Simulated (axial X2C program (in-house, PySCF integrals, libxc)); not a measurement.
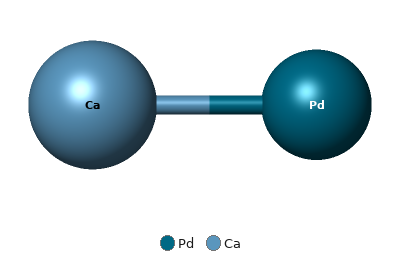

The molecule at the reference distance of 2.359 Å.

**Relativistic diatomic calculation for PdCa**

PdCa, single determinant with Ω = 0. Level asked for: M06, two-component X2C with atomic mean-field Coulomb and Gaunt terms, Pd dyall-cv3z, Ca dyall-cv3z (cores contracted) (axial X2C program (in-house, PySCF integrals, libxc)).

### The input
```
{"zs": [46, 20], "q": 0, "bas": ["dyall-cv3z", "dyall-cv3z"], "levels": ["PBE0", "HF", "M06"], "cc": true, "r0": 2.91, "thr": -1.0, "nmax": 90, "npts": 10, "nst": 2, "ntry": 6}
```

The line is the task of a batch: nuclear charges, charge, bases, the levels to run, a first guess of the distance and further settings. This report covers M06 with spin-orbit coupling. The log is that of the reference distance 2.359 Å.

Hardware: 1 thread of Intel Xeon (Granite Rapids), 128 GiB of memory available, shared host.

Launched within a batch (the task file carries these settings):
```bash
python <driver script> task.json out
```

### Log
```
two-component X2C + atomic mean field  M06
basis functions 255  fitting functions 1014  grid points 5801
iter        total energy     max residual
   1      -5723.713255918     3.49e-01
   2      -5723.720863413     6.96e-03
   3      -5723.721100186     6.44e-02
   4      -5723.721688445     9.07e-03
   5      -5723.721816909     3.48e-02
   6      -5723.722284014     3.21e-03
   7      -5723.722292937     8.17e-04
   8      -5723.722294565     3.67e-04
   9      -5723.722294810     1.11e-04
  10      -5723.722294908     7.81e-05
  11      -5723.722294913     1.07e-05
converged
one-electron -8298.50752765  Coulomb 2552.90546815  exact exchange -48.11502628  xc functional -133.62587335  nuclear repulsion 206.37686903  atomic mean-field constant -2.75620481
```

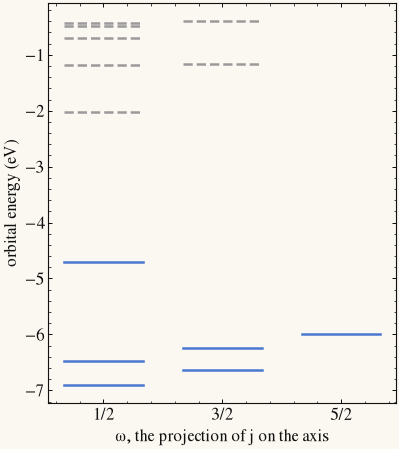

Orbital energies near the frontier at 2.36 Å, filled (solid) and empty (dashed); the Kramers partners at −ω are degenerate and not drawn. The highest filled spinor (1/2; 56 % Ca s, 37 % Pd s) lies at −4.70 eV, the lowest empty one (1/2; 56 % Ca p, 17 % Pd s) at −2.01 eV.

### Outcome

- outcome: not converged in a step after the SCF shown
- wall time: 14 s
- peak memory: 0.84 GiB

### Diagnosis

The SCF whose log is shown converged, but a later step did not. The run therefore gave no full result.
